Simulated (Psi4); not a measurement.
**Single-point calculation, with input and output: BH3O3 (part 1 of 2)**

BH3O3, multiplicity 3, computed with OMP2/def2-SVPD, UHF (Psi4 1.11).

The run did not end well. The geometry is that of the parent species in another charge or spin state. The geometry comes from this level: PBE0-D4/def2-TZVP.

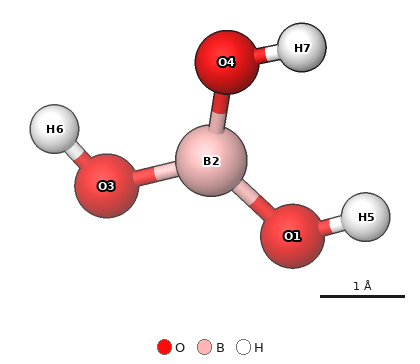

Figure 1. The structure as given in the input (ball-and-stick view, seen at a tilt; atoms are numbered from 1 in the order of the input). Bond lengths as drawn: B–O 1.36 to 1.38 Å and H–O 0.96 Å.

Input (run_ase.py)
```python
import numpy as np
from ase.calculators.psi4 import Psi4
from ase.io import read

mol = read('bh3o3.xyz')
calc = Psi4(atoms=mol, method='omp2', basis='def2-SVPD', memory='1600MB', num_threads=1, charge=0, multiplicity=3, label='psi4-calc', reference='uhf')
calc.psi4.set_options({'puream': True, 'e_convergence': 1e-09, 'd_convergence': 1e-08, 'scf_type': 'pk', 'num_frozen_docc': 4, 'maxiter': 100})
mol.calc = calc

print(f'energy: {mol.get_potential_energy():.6f} eV')
```

File bh3o3.xyz
```
7
BH3O3
O     -1.109700     0.802600     0.321900
B     -0.012200    -0.006800     0.228700
O      0.501200    -0.469300     1.400100
O      0.600700    -0.381300    -0.945400
H     -1.457400     1.118600    -0.511500
H      1.266800    -1.028200     1.254500
H      0.210500    -0.035700    -1.748300
```

Machine: 1 thread of Intel Xeon @ 2.50GHz (Skylake/Cascade Lake), 12 GiB of memory available, shared host.

Launched with:
```bash
python run_ase.py
```

Log
```
=> Loading Basis Set <=

    Name: DEF2-SVPD
    Role: ORBITAL
    Keyword: BASIS

         ---------------------------------------------------------
                                   SCF
                              UHF Reference
                        1 Threads,   1525 MiB Core
         ---------------------------------------------------------

  ==> Geometry <==

    Molecular point group: c1
    Full point group: C1

    Geometry (in Angstrom), charge = 0, multiplicity = 3:

       Center              X                  Y                   Z               Mass
    ------------   -----------------  -----------------  -----------------  -----------------
         O           -1.105845958035     0.815297881085     0.097345529659    15.994914619570
         B           -0.008345958035     0.005897881085     0.004145529659    11.009305360000
         O            0.505054041965    -0.456602118915     1.175545529659    15.994914619570
         O            0.604554041965    -0.368602118915    -1.169954470341    15.994914619570
         H           -1.453545958035     1.131297881085    -0.736054470341     1.007825032230
         H            1.270654041965    -1.015502118915     1.029945529659     1.007825032230
         H            0.214354041965    -0.023002118915    -1.972854470341     1.007825032230

  Running in c1 symmetry.

  Rotational constants: A =      0.33827  B =      0.32662  C =      0.16617 [cm^-1]
  Rotational constants: A =  10141.16790  B =   9791.91680  C =   4981.74135 [MHz]
  Nuclear repulsion =  116.229634474461250

  Charge       = 0
  Multiplicity = 3
  Electrons    = 32
  Nalpha       = 17
  Nbeta        = 15

  ==> Algorithm <==

  SCF Algorithm Type is PK.
  DIIS enabled.
  MOM disabled.
  Fractional occupation disabled.
  Guess Type is SAD.
  Energy threshold   = 1.00e-09
  Density threshold  = 1.00e-08
  Integral threshold = 1.00e-12

  ==> Primary Basis <==

  Basis Set: DEF2-SVPD
    Blend: DEF2-SVPD
    Number of shells: 47
    Number of basis functions: 113
    Number of Cartesian functions: 121
    Spherical Harmonics?: true
    Max angular momentum: 2

  ==> Integral Setup <==

  Using in-core PK algorithm.
   Calculation information:
      Number of atoms:                   7
      Number of AO shells:              47
      Number of primitives:             77
      Number of atomic orbitals:       121
      Number of basis functions:       113

      Integral cutoff                 1.00e-12
      Number of threads:                 1

  Performing in-core PK
  Using 41492922 doubles for integral storage.
  We computed 630442 shell quartets total.
  Whereas there are 636756 unique shell quartets.

  ==> DiskJK: Disk-Based J/K Matrices <==

    J tasked:                  Yes
    K tasked:                  Yes
    wK tasked:                  No
    Memory [MiB]:             1144
    Schwarz Cutoff:          1E-12

  Minimum eigenvalue in the overlap matrix is 2.6911419072E-04.
  Reciprocal condition number of the overlap matrix is 3.0496855642E-05.
    Using symmetric orthogonalization.

  ==> Pre-Iterations <==

  SCF Guess: Superposition of Atomic Densities via on-the-fly atomic UHF (no occupation information).

   -------------------------
    Irrep   Nso     Nmo
   -------------------------
     A        113     113
   -------------------------
    Total     113     113
   -------------------------

  ==> Iterations <==

                        Total Energy        Delta E     RMS |[F,P]|

   @UHF iter SAD:  -249.93567003495349   -2.49936e+02   0.00000e+00
   @UHF iter   1:  -250.56129599878486   -6.25626e-01   4.73948e-03 ADIIS/DIIS
   @UHF iter   2:  -250.66709671807729   -1.05801e-01   2.74886e-03 ADIIS/DIIS
   @UHF iter   3:  -250.70700544338288   -3.99087e-02   6.66626e-04 ADIIS/DIIS
   @UHF iter   4:  -250.71501791988356   -8.01248e-03   3.26463e-04 ADIIS/DIIS
   @UHF iter   5:  -250.71907807147002   -4.06015e-03   2.50276e-04 ADIIS/DIIS
   @UHF iter   6:  -250.72350104238532   -4.42297e-03   2.31749e-04 ADIIS/DIIS
   @UHF iter   7:  -250.72537490905265   -1.87387e-03   2.34276e-04 ADIIS/DIIS
   @UHF iter   8:  -250.72253118440864    2.84372e-03   2.19761e-04 ADIIS/DIIS
   @UHF iter   9:  -250.71364585528369    8.88533e-03   1.67669e-04 ADIIS/DIIS
   @UHF iter  10:  -250.71372117507767   -7.53198e-05   9.20902e-05 DIIS
   @UHF iter  11:  -250.71377412585949   -5.29508e-05   6.42813e-05 DIIS
   @UHF iter  12:  -250.71406559093438   -2.91465e-04   3.46842e-05 DIIS
   @UHF iter  13:  -250.71403056086604    3.50301e-05   3.88442e-05 DIIS
   @UHF iter  14:  -250.71411124219838   -8.06813e-05   1.96232e-05 DIIS
   @UHF iter  15:  -250.71411062086196    6.21336e-07   6.42316e-06 DIIS
   @UHF iter  16:  -250.71411202034955   -1.39949e-06   2.68010e-06 DIIS
   @UHF iter  17:  -250.71411243000148   -4.09652e-07   1.91467e-06 DIIS
   @UHF iter  18:  -250.71411231413913    1.15862e-07   5.09848e-07 DIIS
   @UHF iter  19:  -250.71411232106394   -6.92481e-09   2.03823e-07 DIIS
   @UHF iter  20:  -250.71411232191278   -8.48843e-10   5.70280e-08 DIIS
   @UHF iter  21:  -250.71411232203997   -1.27187e-10   2.23345e-08 DIIS
   @UHF iter  22:  -250.71411232204787   -7.90124e-12   9.76043e-09 DIIS
  Energy and wave function converged.

  ==> Post-Iterations <==

   @Spin Contamination Metric:   1.047927565E-01
   @S^2 Expected:                2.000000000E+00
   @S^2 Observed:                2.104792757E+00
   @S   Expected:                1.000000000E+00
   @S   Observed:                1.000000000E+00

    Orbital Energies [Eh]
    ---------------------

    Alpha Occupied:

       1A    -20.800367     2A    -20.740658     3A    -20.606682
       4A     -7.768489     5A     -1.587120     6A     -1.516766
       7A     -1.387132     8A     -0.944548     9A     -0.900385
      10A     -0.821991    11A     -0.782126    12A     -0.761814
      13A     -0.738148    14A     -0.737497    15A     -0.605229
      16A     -0.563597    17A     -0.130467

    Alpha Virtual:

      18A      0.032374    19A      0.089599    20A      0.093399
      21A      0.119625    22A      0.128758    23A      0.155134
      24A      0.171763    25A      0.173755    26A      0.175863
      27A      0.193688    28A      0.212980    29A      0.214670
      30A      0.246690    31A      0.255875    32A      0.267394
      33A      0.267464    34A      0.285713    35A      0.323834
      36A      0.385743    37A      0.388986    38A      0.394351
      39A      0.415105    40A      0.418709    41A      0.435045
      42A      0.437778    43A      0.454005    44A      0.459356
      45A      0.477708    46A      0.482044    47A      0.492198
      48A      0.513719    49A      0.535144    50A      0.548157
      51A      0.593559    52A      0.613689    53A      0.625115
      54A      0.627225    55A      0.644584    56A      0.676991
      57A      0.701667    58A      0.711513    59A      0.738072
      60A      0.744912    61A      0.758950    62A      0.801217
      63A      0.829408    64A      0.848779    65A      0.856646
      66A      0.880679    67A      1.018361    68A      1.036691
      69A      1.113716    70A      1.181698    71A      1.261700
      72A      1.316370    73A      1.389385    74A      1.402835
      75A      1.552797    76A      1.569499    77A      1.581923
      78A      1.609548    79A      1.627953    80A      1.682478
      81A      1.728436    82A      1.736322    83A      1.812883
      84A      1.855898    85A      1.944639    86A      1.964050
      87A      1.989984    88A      2.012665    89A      2.017013
      90A      2.106589    91A      2.138549    92A      2.218519
      93A      2.276182    94A      2.350001    95A      2.371776
      96A      2.523512    97A      2.588402    98A      2.667737
      99A      3.047385   100A      3.119341   101A      3.151525
     102A      3.210455   103A      3.234433   104A      3.327118
     105A      3.377515   106A      3.438281   107A      3.534748
     108A      3.649845   109A      3.731083   110A      3.892600
     111A      4.164532   112A      4.202322   113A      4.342824

    Beta Occupied:

       1A    -20.764075     2A    -20.708674     3A    -20.607614
       4A     -7.773604     5A     -1.483471     6A     -1.416880
       7A     -1.382173     8A     -0.921994     9A     -0.874489
      10A     -0.768669    11A     -0.730069    12A     -0.711504
      13A     -0.612913    14A     -0.599940    15A     -0.473324

    Beta Virtual:

      16A     -0.166969    17A      0.037037    18A      0.086274
      19A      0.115471    20A      0.131519    21A      0.136890
      22A      0.147985    23A      0.167157    24A      0.191523
      25A      0.192521    26A      0.204128    27A      0.215777
      28A      0.221213    29A      0.225268    30A      0.264373
      31A      0.271165    32A      0.276197    33A      0.283972
      34A      0.300132    35A      0.338042    36A      0.394934
      37A      0.404718    38A      0.410899    39A      0.422628
      40A      0.430760    41A      0.436963    42A      0.445175
      43A      0.462870    44A      0.473053    45A      0.487173
      46A      0.492244    47A      0.504937    48A      0.524262
      49A      0.539343    50A      0.557177    51A      0.603442
      52A      0.624516    53A      0.632551    54A      0.633215
      55A      0.653996    56A      0.685014    57A      0.706048
      58A      0.721105    59A      0.747937    60A      0.757340
      61A      0.762091    62A      0.807106    63A      0.834704
      64A      0.857645    65A      0.862326    66A      0.883943
      67A      1.022159    68A      1.043227    69A      1.115556
      70A      1.189486    71A      1.327825    72A      1.352951
      73A      1.398152    74A      1.463163    75A      1.577483
      76A      1.591411    77A      1.595561    78A      1.611719
      79A      1.638081    80A      1.682567    81A      1.733659
      82A      1.746531    83A      1.819418    84A      1.868585
      85A      1.954209    86A      1.974282    87A      2.001257
      88A      2.025789    89A      2.027877    90A      2.109081
      91A      2.146212    92A      2.229439    93A      2.280447
      94A      2.354314    95A      2.376364    96A      2.547436
      97A      2.615600    98A      2.672993    99A      3.114802
     100A      3.178401   101A      3.187546   102A      3.250444
     103A      3.291544   104A      3.353286   105A      3.426954
     106A      3.452092   107A      3.550503   108A      3.666528
     109A      3.766189   110A      3.899311   111A      4.179275
     112A      4.221914   113A      4.346848

    Final Occupation by Irrep:
              A
    DOCC [    15 ]
    SOCC [     2 ]
    NA   [    17 ]
    NB   [    15 ]

  @UHF Final Energy:  -250.71411232204787

   => Energetics <=

    Nuclear Repulsion Energy =            116.2296344744612497
    One-Electron Energy =                -572.6650790554405148
    Two-Electron Energy =                 205.7213322589313975
    Total Energy =                       -250.7141123220478676

  UHF NO Occupations:
  HONO-2 :   15  A 1.9501062
  HONO-1 :   16  A 1.0000000
  HONO-0 :   17  A 1.0000000
  LUNO+0 :   18  A 0.0498938
  LUNO+1 :   19  A 0.0012653
  LUNO+2 :   20  A 0.0009052
  LUNO+3 :   21  A 0.0004875

Computation Completed

Properties will be evaluated at   0.000000,   0.000000,   0.000000 [a0]

Properties computed using the SCF density matrix

 Multipole Moments:
```
